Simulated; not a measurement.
# Bands of Ga₂Se₂ bilayer along high-symmetry lines

Ga₂Se₂ bilayer; a = 3.771 Å in the plane. These bands were taken from a PBE calculation by the program (a plane-wave cutoff of 420 eV and 12 × 12 × 1 k-points). Zero is the top of the valence band.

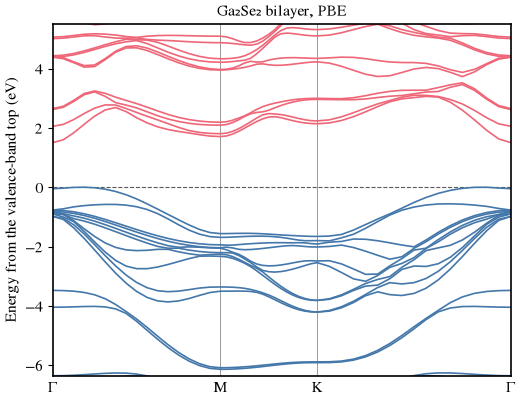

Along this path the valence-band top lies between Γ and M (about 19 % of the way from Γ) and the conduction-band bottom at Γ. The gap between them is 1.50 eV and indirect; the smallest vertical gap is 1.55 eV, at Γ. Another maximum, between Γ and K (about 13 % of the way from Γ), lies only 2 meV lower. Gaps from PBE tend to fall short of measured ones, often by a third or more. The run leaves out spin–orbit coupling, which splits some of these bands by up to a few tenths of an eV.

The run (SCF, bands and DOS, PBE-D3(BJ), GaSe, 8 atoms, k-mesh 12×12×1, cutoff 420 eV) took 54 s on 4 threads of Intel Xeon at 2.50GHz (Skylake/Cascade Lake), shared host.
